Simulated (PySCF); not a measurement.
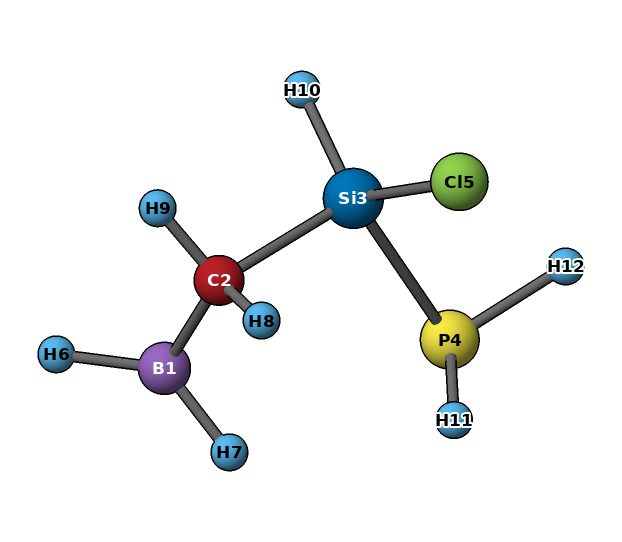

The questions are on isotropic NMR shieldings of the H atoms. Geometry: a frame of a GFN2-xTB molecular-dynamics simulation, not a minimum. Level of theory: GIAO PBE0/pcSseg-1 NMR shielding, non-relativistic, gas phase (PySCF 2.14.0).

Which H atom is the most shielded (lowest chemical shift)?

H9 (28.36 ppm).

Which H atom is the least shielded (highest chemical shift)?

H6 (22.56 ppm).

How wide is the range of H shifts?

5.80 ppm.

List the isotropic NMR shieldings of the H atoms.

```
atom  σ (ppm)
  H6    22.56
  H7    22.91
  H8    27.86
  H9    28.36
 H10    26.48
 H11    28.09
 H12    27.36
```

Timing: the PBE0/pcSseg-1 NMR shielding run behind this (12 atoms in its input) took 10 s of wall time on one thread of Arm Neoverse V1, with a peak memory of 0.73 GiB. The host was shared with other jobs.
